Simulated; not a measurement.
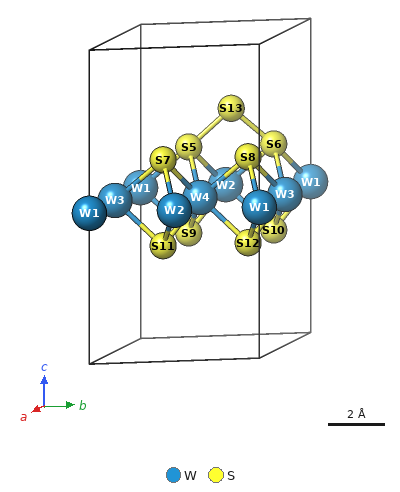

**Figure 1.** The structure as given in the input (ball-and-stick view of the cell of the calculation, with the vacuum cut short, seen slightly off an axis; atoms are numbered from 1 in the order of the input). An atom can appear more than once, as a periodic image.

**Run report: W4S9, geometry relaxation (part 1 of 3)**

W4S9 (slab, 13 atoms in the cell), computed with DFT PBE+D3(BJ), scalar-relativistic, plane waves, PAW, PAW set soft_1, spin-polarised.

The input holds or restrains some coordinates. Forces given for the steps count only the free coordinates. Figures and captions count atoms from 1; the log counts them from 0 in places.

## Log
```
Engine: dft, aarch64-unknown-linux-gnu
Pseudopotentials: kind: paw
Pseudopotential: W, paw, valence charge 14, recommended cutoff 420 eV (normal), [file]
Pseudopotential: S, paw, valence charge 6, recommended cutoff 420 eV (normal), [file]
Functional definition: PBE
  parameter kappa = 0.804
  parameter beta = 0.06672455060314922
  exchange = pbe_x(kappa = kappa, mu = beta*pi^2/3)
  correlation = pbe_c(beta = beta)
Crystal: 13 atoms, lattice volume = 645.024 Å³
Basis set: ecut = 420 eV, 12639 PW (Γ), exchange–correlation on 90×90×250 points (8 copies of the dense FFT grid, shifted against one another)
Bands: 69, of which v1, the nominal top of the filled ones, is band 55 counted from 1 (54 counted from 0)
Symmetry: 2 space group operations
k-points: 13 of 36 (time reversal used)
Non-local potential: W, projectors of the file, l = 0: 3, l = 1: 2, l = 2: 2, l = 3: 1
Non-local potential: S, projectors of the file, l = 0: 2, l = 1: 2, l = 2: 1
PAW form: soft (Blöchl's): semilocal exchange-correlation on the pseudo side does not see the compensation charge
PAW one-centre angular grid: W, 590 points (default); XC on 64 Gauss nodes
PAW one-centre angular grid: S, 110 points (default); XC on 64 Gauss nodes
Initial density: superposition of atomic densities (neutral atoms: chi_scale 0, normalization atom)
Starting moments: Σ|m| = 2 μB on 1 of 13 sites
Initial wavefunctions: pseudopotential atomic-orbital guess
Functional: x = pbe(κ = 0.804, μ = 0.2195149727645171), c = pbe(β = 0.06672455060314922)
SCF iter   1: F=—  HF=-49672.863701 eV  |F-HF|=—  |Δ(HF+E_count)|=         —  Δρ=1.49e-2 (↑1.49e-2 ↓1.46e-2)  dr2=5.96e0  dr2_m=2.39e-1  M=1.143 μB ∫|m|=1.244 μB  β_m=0.70  ethr=3.10e-3  p=-0.000 e·Å  D=-8.07e-7 V/Å  ΔV_dip=0.00 eV  dr2_dipole=1.71e-1  V_vac-E_F(+/−)=5.20/5.20 eV  ⟨swp⟩=12.5  Hψ=10484  notcnv=0
Mixer restart at iter 1: flushing history
efield: sawtooth ramp at fractional position 0.8154 (placed from the atoms, in the widest stretch of the axis that holds none; the zero of the levels goes with the place), width 0.0400; the density the first Hamiltonian is built on has a dipole p = -0.000 e·Å; the dipole correction subtracts the counter field D = -8.07e-7 V/Å, which shifts the + side's vacuum level by +0.00 eV against the − side's; the planar-averaged density in the ramp window peaks in size at 3.9e-7 e/Å³
preconditioner: auto → LDOS  [metal: Δε(μ)=0.031 eV  Ē_g=8.823 eV  σ=0.050 eV  W_gap=0.34  n_scr=84 (ndim 8)  ℏωp=12.9 eV  f_vac=0.610  D(μ)=6.88/eV (n_scr^D=38)]
spin=Collinear: LDOS preconditioning applied to the charge; magnetization (m = ρ↑ − ρ↓) channel mixes plain (no charge-response kernel on spin).
SCF iter   2: F=—  HF=-49672.252008 eV  |F-HF|=—  |Δ(HF+E_count)|=   6.12e-1  Δρ=9.20e-3 (↑9.20e-3 ↓8.67e-3)  dr2=2.10e0  dr2_m=6.33e-2  M=0.898 μB ∫|m|=1.022 μB  β_m=0.47  ethr=3.10e-3  p=-0.052 e·Å  D=-1.47e-2 V/Å  ΔV_dip=0.27 eV  dr2_dipole=1.17e-1  V_vac-E_F(+/−)=5.09/4.82 eV  ⟨swp⟩=2.3  Hψ=2942  notcnv=0  defer=181
density mixer auto → msr1: a metal under ldos (density of states about μ 0.51 of a free-electron gas's, 84 screened modes)
SCF iter   3: F=—  HF=-49672.300340 eV  |F-HF|=—  |Δ(HF+E_count)|=   4.83e-2  Δρ=3.28e-3 (↑3.28e-3 ↓2.95e-3)  dr2=2.63e-1  dr2_m=1.42e-2  M=0.366 μB ∫|m|=0.548 μB  β_m=0.66  ethr=1.91e-3  p=-0.079 e·Å  D=-2.21e-2 V/Å  ΔV_dip=0.41 eV  dr2_dipole=3.24e-2  V_vac-E_F(+/−)=4.93/4.52 eV  ⟨swp⟩=2.8  Hψ=2878  notcnv=0  defer=181
SCF iter   4: F=—  HF=-49672.429130 eV  |F-HF|=—  |Δ(HF+E_count)|=         —  Δρ=1.11e-3 (↑1.11e-3 ↓1.07e-3)  dr2=2.31e-2  dr2_m=4.19e-3  M=0.144 μB ∫|m|=0.255 μB  β_m=0.66  ethr=2.39e-4  p=-0.061 e·Å  D=-1.72e-2 V/Å  ΔV_dip=0.32 eV  dr2_dipole=2.26e-3  V_vac-E_F(+/−)=4.96/4.64 eV  ⟨swp⟩=3.3  Hψ=3362  notcnv=0  defer=174
SCF iter   5: F=—  HF=-49672.431502 eV  |F-HF|=—  |Δ(HF+E_count)|=   2.37e-3  Δρ=7.14e-4 (↑7.14e-4 ↓6.61e-4)  dr2=2.66e-2  dr2_m=1.06e-3  M=0.111 μB ∫|m|=0.190 μB  β_m=0.58  ethr=2.10e-5  p=-0.035 e·Å  D=-9.92e-3 V/Å  ΔV_dip=0.19 eV  dr2_dipole=3.13e-4  V_vac-E_F(+/−)=4.91/4.73 eV  ⟨swp⟩=3.4  Hψ=4061  notcnv=0  defer=178
SCF iter   6: F=—  HF=-49672.429582 eV  |F-HF|=—  |Δ(HF+E_count)|=   1.92e-3  Δρ=5.14e-4 (↑3.83e-4 ↓5.14e-4)  dr2=7.62e-3  dr2_m=6.83e-4  M=0.101 μB ∫|m|=0.169 μB  β_m=0.54  ethr=2.10e-5  p=-0.045 e·Å  D=-1.26e-2 V/Å  ΔV_dip=0.24 eV  dr2_dipole=7.11e-4  V_vac-E_F(+/−)=4.89/4.65 eV  ⟨swp⟩=2.0  Hψ=2521  notcnv=0  defer=174
SCF iter   7: F=—  HF=-49672.429433 eV  |F-HF|=—  |Δ(HF+E_count)|=   1.49e-4  Δρ=3.19e-4 (↑2.79e-4 ↓3.19e-4)  dr2=1.41e-3  dr2_m=4.16e-4  M=0.085 μB ∫|m|=0.140 μB  β_m=0.55  ethr=6.92e-6  p=-0.039 e·Å  D=-1.10e-2 V/Å  ΔV_dip=0.20 eV  dr2_dipole=1.78e-4  V_vac-E_F(+/−)=4.87/4.66 eV  ⟨swp⟩=2.2  Hψ=2581  notcnv=0  defer=174
SCF iter   8: F=—  HF=-49672.429739 eV  |F-HF|=—  |Δ(HF+E_count)|=   3.06e-4  Δρ=2.24e-4 (↑1.71e-4 ↓2.24e-4)  dr2=3.85e-4  dr2_m=2.03e-4  M=0.063 μB ∫|m|=0.103 μB  β_m=0.60  ethr=1.28e-6  p=-0.032 e·Å  D=-9.08e-3 V/Å  ΔV_dip=0.17 eV  dr2_dipole=1.48e-6  V_vac-E_F(+/−)=4.84/4.68 eV  ⟨swp⟩=2.5  Hψ=2863  notcnv=0  defer=175
SCF iter   9: F=—  HF=-49672.429978 eV  |F-HF|=—  |Δ(HF+E_count)|=   2.39e-4  Δρ=1.41e-4 (↑1.41e-4 ↓1.14e-4)  dr2=2.35e-4  dr2_m=8.53e-5  M=0.043 μB ∫|m|=0.071 μB  β_m=0.60  ethr=3.50e-7  p=-0.031 e·Å  D=-8.58e-3 V/Å  ΔV_dip=0.16 eV  dr2_dipole=5.48e-5  V_vac-E_F(+/−)=4.83/4.67 eV  ⟨swp⟩=3.3  Hψ=3850  notcnv=0  defer=175
SCF iter  10: F=—  HF=-49672.430101 eV  |F-HF|=—  |Δ(HF+E_count)|=   1.24e-4  Δρ=8.87e-5 (↑8.87e-5 ↓6.57e-5)  dr2=2.43e-5  dr2_m=3.28e-5  M=0.026 μB ∫|m|=0.043 μB  β_m=0.79  ethr=2.14e-7  p=-0.027 e·Å  D=-7.71e-3 V/Å  ΔV_dip=0.14 eV  dr2_dipole=3.49e-6  V_vac-E_F(+/−)=4.82/4.68 eV  ⟨swp⟩=2.8  Hψ=2908  notcnv=0  defer=175
SCF iter  11: F=—  HF=-49672.430161 eV  |F-HF|=—  |Δ(HF+E_count)|=   5.93e-5  Δρ=4.96e-5 (↑4.96e-5 ↓4.89e-5)  dr2=1.09e-5  dr2_m=1.31e-5  M=0.016 μB ∫|m|=0.028 μB  β_m=0.89  ethr=2.21e-8  p=-0.028 e·Å  D=-7.98e-3 V/Å  ΔV_dip=0.15 eV  dr2_dipole=8.89e-11  V_vac-E_F(+/−)=4.83/4.68 eV  ⟨swp⟩=3.3  Hψ=3956  notcnv=0  defer=175
SCF iter  12: F=—  HF=-49672.430198 eV  |F-HF|=—  |Δ(HF+E_count)|=   3.74e-5  Δρ=2.14e-5 (↑1.70e-5 ↓2.14e-5)  dr2=1.80e-5  dr2_m=8.48e-7  M=0.004 μB ∫|m|=0.007 μB  β_m=0.76  ethr=9.92e-9  p=-0.028 e·Å  D=-7.88e-3 V/Å  ΔV_dip=0.15 eV  dr2_dipole=3.21e-6  V_vac-E_F(+/−)=4.83/4.68 eV  ⟨swp⟩=3.9  Hψ=4231  notcnv=0  defer=176
SCF iter  13: F=—  HF=-49672.430198 eV  |F-HF|=—  |Δ(HF+E_count)|=   2.30e-7  Δρ=1.11e-5 (↑6.81e-6 ↓1.11e-5)  dr2=3.53e-6  dr2_m=2.26e-7  M=0.002 μB ∫|m|=0.003 μB  β_m=0.72  ethr=9.92e-9  p=-0.028 e·Å  D=-7.94e-3 V/Å  ΔV_dip=0.15 eV  dr2_dipole=9.16e-7  V_vac-E_F(+/−)=4.83/4.68 eV  ⟨swp⟩=2.0  Hψ=2811  notcnv=0  defer=176
SCF iter  14: F=—  HF=-49672.430198 eV  |F-HF|=—  |Δ(HF+E_count)|=   6.16e-7  Δρ=5.74e-6 (↑4.15e-6 ↓5.74e-6)  dr2=1.38e-6  dr2_m=5.07e-8  M=0.001 μB ∫|m|=0.002 μB  β_m=0.67  ethr=3.21e-9  p=-0.029 e·Å  D=-8.03e-3 V/Å  ΔV_dip=0.15 eV  dr2_dipole=6.27e-8  V_vac-E_F(+/−)=4.83/4.68 eV  ⟨swp⟩=2.6  Hψ=2826  notcnv=0  defer=176
SCF iter  15: F=-49672.430198 eV  HF=-49672.430199 eV  |F-HF|=7.48e-7  |Δ(HF+E_count)|=   3.89e-7  Δρ=2.87e-6 (↑2.62e-6 ↓2.87e-6)  dr2=7.57e-7  dr2_m=1.62e-9  M=0.000 μB ∫|m|=0.000 μB  ethr=1.25e-9  p=-0.029 e·Å  D=-8.02e-3 V/Å  ΔV_dip=0.15 eV  dr2_dipole=1.16e-7  V_vac-E_F(+/−)=4.83/4.68 eV  ⟨swp⟩=14.0  Hψ=8637  notcnv=0
WARN: the starting moments were not kept: the SCF closed with an absolute magnetisation of 2.4e-4 μB, where they sum to 2 μB in size (1 site). That is at most 0.1 of that sum. Measured as dr2_m measures the in/out step, that magnetisation stands 4.9e-9 eV from none, at or under the dr2_threshold of 1.6e-5 eV: it is no larger than a step whose dr2_m would equal this threshold. The system may hold no moment; this SCF shows only that its start led to no more than that. To try another start: raise the starting moments (crystal.atoms[].spin, magnetization.per_species, magnetization.initial_magnetization, or on a non-collinear deck that types none of these the spinor_matrix: blocks that start its atoms; where the total moment is fixed, keep their sum and leave initial_magnetization as it is; typed ones take the place of any that the run laid by itself, positive ones on a crystal's lanthanoids without a Hubbard term where scf.initial_density.shell_occupations: [] is typed) or, if the notice of its spin-set hold's release reads "site moments contracting" or "site moments show no strong build", lengthen the hold (scf.mixing.spin_hold: { on: { confirm: 4 } }). Each may lead to a state that holds a moment. A second SCF, from the converged charge density, with the starting moments and any scf.initial_density.shell_occupations laid on it anew, would have followed, and was not run: the deck does not ask for one (magnetization.retry_lost_moments is false, the default). To let it run, set magnetization.retry_lost_moments: true and run the deck again, where that key's refused combinations let it; where memory then withholds it, that run's warning says so.
SCF 1 converged in 15 iterations: F = -49672.430198 eV  dr2 = 7.57e-7
  greatest PAW one-centre occupation: 0.999 electrons in one spin orbital (limit 2), on the W atom at site 3 (counted from 0), in its partial waves of l = 0
relax step   1: F+E_penalty+E_count = -49672.43019811 eV  Δ(F+E_penalty+E_count) = +0.000e0 eV  max|allowed force component| = 3.946e0 eV/Å  Δτ_max = 0.0000 Å  (15 SCF iters, dr2 threshold 1.56e-5 eV, accepted)
Initial density: handed on by an earlier stage of this run
Starting moments: Σ|m| = 2 μB on 1 of 13 sites; this step starts from the density that it was given
Initial wavefunctions: those handed on with the density
iter 1 solved again at ethr=1.21e-4 eV; its pass at ethr=3.10e-3 eV (dr2=1.33e-1 eV) is discarded
```

Run time: a run of the PBE+D3(BJ) relaxation behind this (13 atoms in its input) needed 4.2 min (wall time) on 4 threads of Arm Neoverse V2, with a peak memory of 1.8 GiB. The command was `dft run input.yaml --threads 4 --pin off --max-ram 12288MiB --backend cpu --events-out ev --progress --plain --runs-dir out`. The host was shared, and the program was a development build.
